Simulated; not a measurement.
# C4H6N: comparison of dispersion corrections, by script

A script is to give a comparison of dispersion corrections; the system is C4H6N. SMILES: C=C(C)C=[N].

Program: an electronic-structure code through its Python package. The levels of theory stand in the script. These are calculated values, not measurements.

## (1) The system

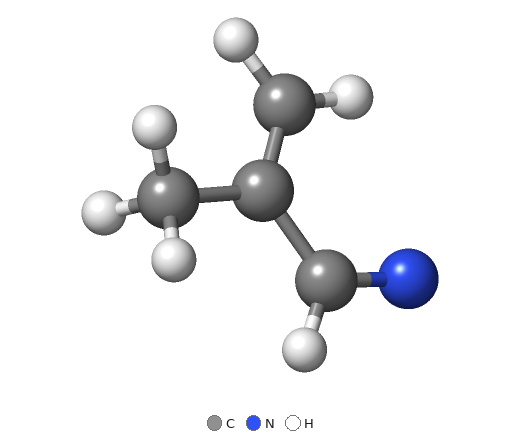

The starting structure, viewed from a chosen angle; carbon grey, nitrogen blue, hydrogen white.

The script holds or builds the structure itself.

## (2) The code

c4h6n.py

```python
"""Dispersion corrections for C4H6N."""

import dft as az


def main() -> None:
    geometry_ang = [
        ("C", (0.1951, 1.2626, 0.6942)),
        ("C", (0.1312, 0.0938, 0.0451)),
        ("C", (-1.1659, -0.6623, 0.0113)),
        ("C", (1.288, -0.4375, -0.7083)),
        ("N", (2.4284, 0.1722, -0.7203)),
        ("H", (-0.6698, 1.6546, 1.2153)),
        ("H", (1.1046, 1.8492, 0.7177)),
        ("H", (-1.8222, -0.2369, -0.7766)),
        ("H", (-0.9903, -1.7366, -0.2092)),
        ("H", (-1.6849, -0.5968, 0.9919)),
        ("H", (1.1859, -1.3624, -1.261)),
    ]
    geometry = az.Crystal.molecule()
    for symbol, xyz in geometry_ang:
        geometry = geometry.atom(symbol, xyz)

    calculation = (
        geometry.calculation()
        .basis(gaussian="def2-SVP")  # the orbital basis, by name
        .spin("collinear", total=1)  # spin-polarised run
    )
    for name in ["pbe", "pbe0"]:
        for correction in ("d3bj", "d4"):
            report = calculation.functional(name, dispersion=correction).run(threads=1, backend="cpu").report
            print(f"{name:8s} {correction:5s} total {report['free_energy_ev']:.5f} eV, of which dispersion {1000 * report['dispersion']['energy']['ev']:.2f} meV")


if __name__ == "__main__":
    main()
```

## (3) The input behind the calls

The package turns the script's settings into the engine's input (first run):

```yaml
crystal:
  periodic: [false, false, false]
  atoms:
    - { symbol: C, position_ang: [0.1951, 1.2626, 0.6942] }
    - { symbol: C, position_ang: [0.1312, 0.0938, 0.0451] }
    - { symbol: C, position_ang: [-1.1659, -0.6623, 0.0113] }
    - { symbol: C, position_ang: [1.288, -0.4375, -0.7083] }
    - { symbol: "N", position_ang: [2.4284, 0.1722, -0.7203] }
    - { symbol: H, position_ang: [-0.6698, 1.6546, 1.2153] }
    - { symbol: H, position_ang: [1.1046, 1.8492, 0.7177] }
    - { symbol: H, position_ang: [-1.8222, -0.2369, -0.7766] }
    - { symbol: H, position_ang: [-0.9903, -1.7366, -0.2092] }
    - { symbol: H, position_ang: [-1.6849, -0.5968, 0.9919] }
    - { symbol: H, position_ang: [1.1859, -1.3624, -1.261] }
basis:
  gaussian:
    orbitals: def2-SVP
hamiltonian:
  xc: pbe
  dispersion: d3bj
magnetization:
  spin_polarized: true
  initial_magnetization: 1.0
```

## (4) Running it

On the command line:

```console
$ python c4h6n.py
```

The log of the run:

```text
pbe      d3bj  total -5721.66147 eV, of which dispersion -223.93 meV
pbe      d4    total -5721.63995 eV, of which dispersion -202.40 meV
pbe0     d3bj  total -5722.23479 eV, of which dispersion -189.54 meV
pbe0     d4    total -5722.21428 eV, of which dispersion -169.03 meV
```

It took 23 s on 1 thread of Arm Neoverse V1, shared host; peak memory 0.3 GiB.

## (5) What changed from run to run

The engine's inputs for the other runs:

Run 2, against run 1:

```diff
@@ -20 +20 @@
-  dispersion: d3bj
+  dispersion: d4
```

Run 3, against run 1:

```diff
@@ -19 +19 @@
-  xc: pbe
+  xc: pbe0
```

Run 4, against run 1:

```diff
@@ -19,2 +19,2 @@
-  xc: pbe
-  dispersion: d3bj
+  xc: pbe0
+  dispersion: d4
```

## (6) Run by run

The 4 runs, in the order started:

```
run  functional  dispersion  energy (eV)  <S²>  SCF cycles  CPU time (s)
  1         pbe        d3bj   -5721.6615  0.76          21           4.5
  2         pbe          d4   -5721.6399  0.76          21           4.4
  3        pbe0        d3bj   -5722.2348  0.78          29           6.8
  4        pbe0          d4   -5722.2143  0.78          29           6.8
```

Totals hang on method, basis and potentials, so only like runs compare.

## (7) Outcome

```
         quantity                   value
dispersion energy  -223.93 to -169.03 meV
    runs compared                       4
```

In words: The dispersion term depends on the functional it is damped for, so it isn't a property of the molecule alone. All 4 runs converged, in 21 to 29 cycles. The geometry is a force-field or estimated start, not a minimum of this method, and the basis set is short of its limit. D4 holds the three-body term, and d3bj doesn't. The species is open-shell (spin multiplicity 2).
